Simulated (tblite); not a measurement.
Geometry relaxation, with input and output: C7H18N2 (part 1 of 4)

The run: geometry relaxation of C7H18N2. Method and program: GFN2-xTB geometry optimisation, gas phase (tblite 0.8.0).

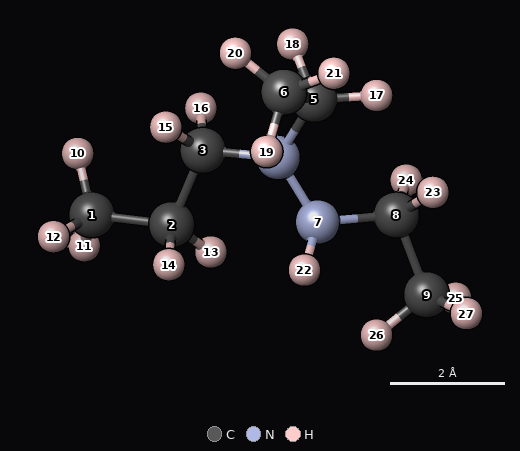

The starting structure (ball-and-stick view, seen at a tilt; atoms are numbered from 1 in the order of the input).

**Input file**
```
{"job": {"kind": "relax", "xc": "GFN2-xTB", "basis": "xTB"}, "charge": 0, "multiplicity": 1}
C     -2.619800    -2.300300     0.045700
C     -1.329200    -1.559900     0.262100
C     -1.349000    -0.214100    -0.425700
N     -0.140600     0.474700    -0.274000
C     -0.008200     1.812700    -0.652400
C     -0.738500     2.763500     0.301700
N      0.937300    -0.174400     0.236800
C      2.223800     0.104400    -0.328000
C      3.241000    -0.749900     0.410600
H     -3.198300    -1.898400    -0.832200
H     -2.424900    -3.357700    -0.165400
H     -3.216200    -2.157500     0.980600
H     -0.431200    -2.107300     0.043500
H     -1.249100    -1.330300     1.384100
H     -2.203500     0.400800    -0.070800
H     -1.529800    -0.401800    -1.513400
H      0.989500     2.191700    -0.920100
H     -0.634400     1.913900    -1.605400
H     -0.689500     2.251700     1.301600
H     -1.776000     2.941500     0.010500
H     -0.118800     3.679800     0.296700
H      0.946100    -0.350000     1.254100
H      2.567200     1.155200    -0.183500
H      2.292900    -0.160800    -1.423200
H      3.867500    -1.336000    -0.285700
H      2.670900    -1.432900     1.108700
H      3.901000    -0.132400     1.055100
```

The first line tells a small driver script what to run in tblite; the rest is the geometry in Å.

Run on 1 CPU thread, shared host.

Run as:
```bash
OMP_NUM_THREADS=1 python <driver script> task.json out
```

**What the program printed**
```
step      E/eV     max force
  0    -814.44526    3.488
  1    -814.87315    1.034
  2    -815.01308    0.883
  3    -815.11477    0.635
  4    -815.17847    0.495
  5    -815.22381    0.462
  6    -815.25473    0.366
  7    -815.28075    0.377
  8    -815.30613    0.383
  9    -815.32779    0.337
 10    -815.34708    0.292
 11    -815.36809    0.305
 12    -815.39421    0.442
 13    -815.42496    0.468
 14    -815.45526    0.339
 15    -815.48004    0.300
 16    -815.50035    0.271
 17    -815.51987    0.300
 18    -815.53671    0.267
 19    -815.55073    0.272
 20    -815.56226    0.272
 21    -815.57334    0.229
 22    -815.58453    0.215
 23    -815.59782    0.236
 24    -815.61151    0.284
 25    -815.63006    0.295
 26    -815.65046    0.302
 27    -815.66866    0.281
 28    -815.68240    0.207
 29    -815.69426    0.215
 30    -815.70766    0.240
 31    -815.72033    0.198
 32    -815.72952    0.224
 33    -815.73700    0.189
 34    -815.74446    0.185
 35    -815.75575    0.214
 36    -815.76565    0.184
 37    -815.77866    0.243
 38    -815.79169    0.254
 39    -815.80635    0.245
 40    -815.82149    0.234
 41    -815.83600    0.249
 42    -815.85004    0.266
 43    -815.86146    0.320
 44    -815.87486    0.269
 45    -815.88683    0.175
 46    -815.89652    0.171
 47    -815.90154    0.148
 48    -815.90639    0.121
 49    -815.90932    0.112
 50    -815.91183    0.114
 51    -815.91407    0.114
 52    -815.91625    0.130
 53    -815.91835    0.097
 54    -815.92044    0.102
 55    -815.92251    0.090
 56    -815.92460    0.103
 57    -815.92676    0.111
 58    -815.92898    0.106
 59    -815.93143    0.095
 60    -815.93397    0.091
 61    -815.93662    0.112
 62    -815.93906    0.111
 63    -815.94107    0.091
 64    -815.94256    0.090
 65    -815.94390    0.086
 66    -815.94541    0.097
 67    -815.94715    0.114
 68    -815.94876    0.096
 69    -815.95005    0.089
 70    -815.95120    0.079
 71    -815.95244    0.072
 72    -815.95380    0.080
 73    -815.95527    0.102
 74    -815.95691    0.108
 75    -815.95894    0.103
 76    -815.96133    0.095
 77    -815.96344    0.095
 78    -815.96500    0.079
 79    -815.96630    0.095
 80    -815.96801    0.087
 81    -815.97048    0.114
 82    -815.97272    0.108
 83    -815.97466    0.084
 84    -815.97639    0.083
 85    -815.97827    0.092
 86    -815.98043    0.095
 87    -815.98234    0.110
 88    -815.98445    0.134
 89    -815.98669    0.094
 90    -815.98983    0.116
 91    -815.99259    0.113
 92    -815.99569    0.129
 93    -815.99843    0.141
 94    -816.00117    0.120
 95    -816.00306    0.144
 96    -816.00608    0.097
 97    -816.00829    0.087
 98    -816.01082    0.064
 99    -816.01184    0.066
100    -816.01297    0.071
101    -816.01364    0.092
102    -816.01433    0.060
103    -816.01492    0.043
104    -816.01541    0.034
105    -816.01569    0.036
106    -816.01620    0.044
107    -816.01662    0.041
108    -816.01703    0.049
109    -816.01742    0.051
110    -816.01786    0.040
111    -816.01829    0.038
112    -816.01867    0.042
113    -816.01901    0.040
114    -816.01941    0.038
115    -816.01978    0.030
116    -816.02006    0.036
117    -816.02027    0.034
118    -816.02052    0.031
119    -816.02082    0.031
120    -816.02110    0.029
121    -816.02128    0.025
122    -816.02141    0.024
123    -816.02154    0.027
124    -816.02171    0.025
125    -816.02189    0.026
126    -816.02208    0.038
127    -816.02228    0.038
128    -816.02251    0.039
129    -816.02277    0.033
130    -816.02309    0.037
131    -816.02346    0.037
132    -816.02385    0.043
133    -816.02422    0.044
134    -816.02457    0.041
135    -816.02490    0.040
136    -816.02526    0.031
137    -816.02550    0.025
138    -816.02569    0.034
139    -816.02588    0.036
140    -816.02610    0.032
141    -816.02635    0.028
142    -816.02654    0.026
143    -816.02667    0.023
144    -816.02677    0.019
145    -816.02687    0.018
146    -816.02695    0.016
147    -816.02701    0.019
148    -816.02707    0.023
149    -816.02715    0.025
150    -816.02724    0.023
151    -816.02734    0.017
152    -816.02742    0.018
153    -816.02748    0.019
154    -816.02754    0.021
155    -816.02762    0.020
156    -816.02771    0.018
157    -816.02780    0.021
158    -816.02789    0.019
159    -816.02798    0.021
160    -816.02809    0.026
161    -816.02825    0.030
162    -816.02846    0.032
163    -816.02868    0.027
164    -816.02886    0.025
165    -816.02900    0.023
166    -816.02914    0.022
167    -816.02926    0.020
168    -816.02933    0.016
169    -816.02936    0.010
170    -816.02938    0.008
```

**Trajectory as extended XYZ (Å, eV, eV/Å), 30 of the 171 frames kept, from step=0 to step=170**
```
27
Properties=species:S:1:pos:R:3:forces:R:3 step=0 energy=-814.44526
C    -2.6198   -2.3003    0.0457   -1.1000  -0.1530  -0.1480
C    -1.3292   -1.5599    0.2621    0.0570   1.0250   2.2490
C    -1.3490   -0.2141   -0.4257   -0.9100  -0.3730  -1.2630
N    -0.1406    0.4747   -0.2740    0.9870   0.5270   0.2380
C    -0.0082    1.8127   -0.6524   -2.3610   1.4040  -2.1500
C    -0.7385    2.7635    0.3017    1.0930   0.1270   1.1590
N     0.9373   -0.1744    0.2368    1.0750  -1.5620   0.3290
C     2.2238    0.1044   -0.3280    0.8430  -0.1760  -0.2170
C     3.2410   -0.7499    0.4106    0.3720  -0.8290   1.0600
H    -3.1983   -1.8984   -0.8322    0.5390  -0.3240   0.9040
H    -2.4249   -3.3577   -0.1654   -0.2860   0.2290   0.3200
H    -3.2162   -2.1575    0.9806    0.0720  -0.5170  -1.0710
H    -0.4312   -2.1073    0.0435    0.1830  -0.2590  -0.5430
H    -1.2491   -1.3303    1.3841    0.0150  -0.3500  -1.1830
H    -2.2035    0.4008   -0.0708    0.2760  -0.2500   0.0480
H    -1.5298   -0.4018   -1.5134   -0.1640   0.0500   0.0450
H     0.9895    2.1917   -0.9201   -0.2760  -0.6280   0.4350
H    -0.6344    1.9139   -1.6054    0.8890  -0.1220   0.2880
H    -0.6895    2.2517    1.3016   -0.2380   0.9400  -0.6680
H    -1.7760    2.9415    0.0105    0.4020   0.0790   0.2290
H    -0.1188    3.6798    0.2967   -0.9050  -0.1500   0.4350
H     0.9461   -0.3500    1.2541    0.1490   0.8040  -0.2910
H     2.5672    1.1552   -0.1835   -0.3250  -0.1250  -0.3520
H     2.2929   -0.1608   -1.4232   -0.5750   0.4220   0.8860
H     3.8675   -1.3360   -0.2857   -0.3650   0.2270   0.5740
H     2.6709   -1.4329    1.1087    0.8620   0.4050  -0.8610
H     3.9010   -0.1324    1.0551   -0.3090  -0.4240  -0.4520
27
Properties=species:S:1:pos:R:3:forces:R:3 step=6 energy=-815.25473
C    -2.6305   -2.3107    0.0626   -0.3100  -0.1080   0.0060
C    -1.3390   -1.5409    0.2990   -0.0900  -0.0870   0.1570
C    -1.3453   -0.2281   -0.4657   -0.2490  -0.1460  -0.0690
N    -0.1181    0.4792   -0.2838   -0.0290  -0.0160  -0.2150
C    -0.0829    1.8394   -0.7149   -0.0140   0.1640  -0.0480
C    -0.7132    2.7912    0.3161   -0.0960   0.0760   0.1080
N     0.9644   -0.2580    0.2099   -0.0060   0.3240   0.1710
C     2.2682    0.0807   -0.3046   -0.0140  -0.0360  -0.1590
C     3.2861   -0.7759    0.4406    0.0200  -0.1080   0.0170
H    -3.1686   -1.9058   -0.7905    0.0150  -0.0520  -0.0880
H    -2.4529   -3.3648   -0.1240    0.0490  -0.0500   0.0320
H    -3.2875   -2.2277    0.9233   -0.0770  -0.0290   0.0360
H    -0.4685   -2.1105   -0.0086    0.0320  -0.1320  -0.0790
H    -1.2356   -1.3329    1.3688    0.0780  -0.0020  -0.1360
H    -2.1703    0.3853   -0.0817   -0.0440   0.0950  -0.0520
H    -1.5485   -0.4164   -1.5394    0.0480  -0.0590   0.0460
H     0.9474    2.1363   -0.8865    0.1560   0.0570  -0.0620
H    -0.6129    1.9227   -1.6869    0.1630  -0.0160   0.3210
H    -0.6923    2.3277    1.3022    0.0860   0.0590  -0.0460
H    -1.7488    2.9771    0.0632   -0.1650   0.1070   0.0350
H    -0.1893    3.7439    0.3707   -0.0390  -0.0550  -0.0620
H     0.9900   -0.2140    1.2327    0.0370   0.2800   0.1500
H     2.5334    1.1487   -0.2082   -0.0140  -0.0350   0.1400
H     2.2406   -0.1342   -1.3720    0.1170  -0.1240  -0.2000
H     3.8860   -1.3607   -0.2479    0.1270   0.0480   0.0300
H     2.7380   -1.4700    1.0778    0.1810  -0.0130  -0.0050
H     3.9302   -0.1552    1.0599    0.0400  -0.1430  -0.0280
27
Properties=species:S:1:pos:R:3:forces:R:3 step=12 energy=-815.39421
C    -2.6765   -2.3423    0.0756    0.0930   0.0770  -0.0420
C    -1.3745   -1.5660    0.2923    0.1370   0.1650  -0.0150
C    -1.3646   -0.2445   -0.4802    0.1190   0.0100  -0.0520
N    -0.0923    0.4585   -0.3916    0.0250  -0.1590  -0.0660
C    -0.0882    1.8753   -0.6928    0.0380  -0.4080  -0.1650
C    -0.7391    2.8192    0.3325    0.1160  -0.1130   0.0370
N     0.9622   -0.1858    0.2656   -0.1010   0.0620   0.0700
C     2.2849    0.0516   -0.3096   -0.2660   0.0880   0.1310
C     3.3122   -0.8058    0.4277    0.0370  -0.0310   0.0580
H    -3.1725   -1.9534   -0.8077   -0.1370  -0.0770  -0.0710
H    -2.4685   -3.3944   -0.0903   -0.0240  -0.0650   0.0360
H    -3.3630   -2.2649    0.9149    0.0620   0.1080   0.0100
H    -0.5234   -2.1535   -0.0484    0.0010  -0.0130  -0.0410
H    -1.2049   -1.3475    1.3458   -0.0940  -0.0840   0.0750
H    -2.1825    0.4010   -0.1152    0.1840  -0.0810  -0.0180
H    -1.5629   -0.4655   -1.5464   -0.0290   0.0690   0.1040
H     0.9534    2.1464   -0.8713   -0.0130   0.1910   0.1490
H    -0.5884    1.9582   -1.6594   -0.1580   0.1980  -0.1030
H    -0.6685    2.3733    1.3164   -0.0490  -0.0450   0.2200
H    -1.7820    3.0194    0.1092   -0.0580  -0.1460  -0.0190
H    -0.2253    3.7726    0.3638    0.1020   0.1050  -0.0660
H     1.0159    0.0142    1.2767   -0.0970   0.2050  -0.1990
H     2.5479    1.1131   -0.1941    0.2720   0.0520  -0.1550
H     2.2566   -0.1734   -1.3828   -0.1280  -0.0700   0.2150
H     3.9517   -1.3567   -0.2443    0.0440  -0.1100  -0.2760
H     2.8150   -1.5167    1.0733   -0.1900  -0.1820   0.0180
H     3.9572   -0.2060    1.0524    0.1150   0.2520   0.1670
27
Properties=species:S:1:pos:R:3:forces:R:3 step=18 energy=-815.53671
C    -2.6922   -2.3481    0.0634    0.1210   0.0090   0.0410
C    -1.3753   -1.5814    0.2785    0.0210   0.0320  -0.1790
C    -1.3473   -0.2647   -0.4969    0.1230   0.1750  -0.0040
N    -0.0523    0.4228   -0.5053    0.1300   0.1210   0.0250
C    -0.0922    1.8631   -0.7052   -0.0040   0.0870   0.1540
C    -0.7360    2.7877    0.3593   -0.0750  -0.0460  -0.0250
N     0.9570   -0.1028    0.3193    0.0890   0.0480   0.0010
C     2.2878    0.0460   -0.2658    0.0380  -0.0260  -0.0430
C     3.3349   -0.8318    0.4421   -0.1490   0.0810  -0.0830
H    -3.2126   -2.0229   -0.8374    0.1230   0.0280   0.0570
H    -2.4840   -3.4102   -0.0430   -0.0500  -0.0110   0.0410
H    -3.3696   -2.2273    0.9054    0.0020   0.0900  -0.0240
H    -0.5431   -2.1851   -0.0852    0.0260   0.0330   0.0870
H    -1.2185   -1.3897    1.3427    0.0150  -0.0460  -0.1140
H    -2.1301    0.4057   -0.1237   -0.0250   0.0240   0.1520
H    -1.5856   -0.4808   -1.5471   -0.0240  -0.0070  -0.0460
H     0.9427    2.2018   -0.8192   -0.0550  -0.1780  -0.1290
H    -0.6101    2.0406   -1.6519    0.0710  -0.0590  -0.0490
H    -0.6578    2.3975    1.3730    0.1010  -0.0900  -0.0860
H    -1.7877    2.9656    0.1444   -0.0190  -0.1180   0.0550
H    -0.2316    3.7546    0.3234   -0.0690  -0.1020   0.0660
H     0.9661    0.2779    1.2705   -0.1140   0.1160  -0.0040
H     2.6525    1.0891   -0.2427   -0.0900  -0.0640  -0.0520
H     2.1962   -0.2439   -1.3142   -0.0680  -0.0380   0.0030
H     3.9618   -1.3407   -0.2930   -0.0820   0.1180   0.1670
H     2.8339   -1.5859    1.0464    0.0690   0.0680  -0.0200
H     3.9732   -0.2108    1.0742   -0.1040  -0.2460   0.0090
27
Properties=species:S:1:pos:R:3:forces:R:3 step=23 energy=-815.59782
C    -2.6735   -2.3409    0.0616   -0.0360   0.0230  -0.0370
C    -1.3531   -1.5768    0.2453    0.0140  -0.1250   0.1450
C    -1.3227   -0.2462   -0.5066   -0.1690  -0.1440   0.0800
N    -0.0280    0.4274   -0.5420   -0.0870  -0.0450  -0.0030
C    -0.0926    1.8641   -0.7122    0.0230   0.0810  -0.1220
C    -0.7461    2.7515    0.3697    0.0500  -0.0310  -0.0110
N     0.9545   -0.0471    0.3422   -0.0710  -0.0020   0.0840
C     2.2769    0.0497   -0.2596    0.0290  -0.0720   0.0520
C     3.3096   -0.8306    0.4469    0.0750  -0.1240   0.0620
H    -3.1894   -2.0334   -0.8437    0.0560  -0.0010  -0.1040
H    -2.4980   -3.4145   -0.0032    0.0270   0.1040   0.0400
H    -3.3556   -2.1695    0.8941    0.0780   0.0640  -0.0400
H    -0.5169   -2.1862   -0.0889    0.0530   0.0020  -0.1250
H    -1.2176   -1.4115    1.3114    0.1720   0.1280   0.0940
H    -2.0883    0.4133   -0.0763   -0.0370   0.0110  -0.0160
H    -1.5934   -0.4593   -1.5510   -0.0350   0.1530   0.0120
H     0.9414    2.1844   -0.8389    0.0900   0.0980  -0.0240
H    -0.5985    2.0525   -1.6625   -0.0480  -0.0270  -0.0390
H    -0.6198    2.3641    1.3799    0.0250  -0.1550  -0.0880
H    -1.8084    2.8914    0.1772    0.0570  -0.0670   0.0840
H    -0.2585    3.7245    0.3358   -0.1370   0.0320   0.0140
H     0.9142    0.4147    1.2548    0.1230   0.0340   0.0190
H     2.6726    1.0787   -0.2904   -0.0740  -0.0030  -0.0500
H     2.1356   -0.2891   -1.2888    0.0430   0.0070   0.0070
H     3.9467   -1.3127   -0.2871    0.0570  -0.0140  -0.0540
H     2.8334   -1.6094    1.0323   -0.1760  -0.0280  -0.0230
H     3.9554   -0.2628    1.1122   -0.1020   0.1020   0.0430
27
Properties=species:S:1:pos:R:3:forces:R:3 step=29 energy=-815.69426
C    -2.6287   -2.3044    0.0522    0.0460   0.0460   0.0530
C    -1.2941   -1.5768    0.2336    0.0430   0.2050  -0.0480
C    -1.3222   -0.2253   -0.4833    0.0420   0.1030  -0.0150
N    -0.0200    0.4310   -0.5616   -0.0350   0.0030   0.0310
C    -0.0810    1.8699   -0.7650   -0.0350  -0.1150  -0.0900
C    -0.7387    2.6757    0.3648   -0.0210  -0.0010   0.0120
N     0.9367    0.0114    0.3845   -0.0620   0.0540  -0.0160
C     2.2515    0.0305   -0.2450   -0.1430   0.0540  -0.0830
C     3.2637   -0.8532    0.4704   -0.0550   0.0250   0.0450
H    -3.0980   -2.0333   -0.8933    0.0690  -0.0470   0.0540
H    -2.5020   -3.3829    0.0667    0.0540  -0.0180   0.0500
H    -3.3033   -2.0346    0.8602   -0.1250   0.0100  -0.0580
H    -0.4561   -2.1676   -0.1393   -0.1080   0.0530  -0.0850
H    -1.1169   -1.3908    1.2975    0.0560  -0.1280  -0.1230
H    -2.0694    0.4149    0.0117    0.0280  -0.0500   0.0120
H    -1.6372   -0.3519   -1.5311   -0.0450  -0.0810   0.1500
H     0.9559    2.1919   -0.9020   -0.1010   0.1190   0.0150
H    -0.6038    2.0410   -1.7107   -0.0200   0.0230   0.0460
H    -0.5353    2.2110    1.3273    0.1010   0.0480   0.0690
H    -1.8153    2.7295    0.2531   -0.1320  -0.0590  -0.0860
H    -0.3615    3.6927    0.3771    0.0810   0.0410   0.0170
H     0.9067    0.5745    1.2437    0.1430  -0.0880  -0.1180
H     2.6458    1.0490   -0.3691    0.1560   0.0500   0.1070
H     2.0740   -0.3521   -1.2504   -0.0080  -0.1240  -0.0710
H     3.9374   -1.2808   -0.2656    0.0590  -0.0860   0.0910
H     2.7370   -1.6440    0.9940    0.0280  -0.1140  -0.0520
H     3.8549   -0.2989    1.1916   -0.0150   0.0780   0.0920
```
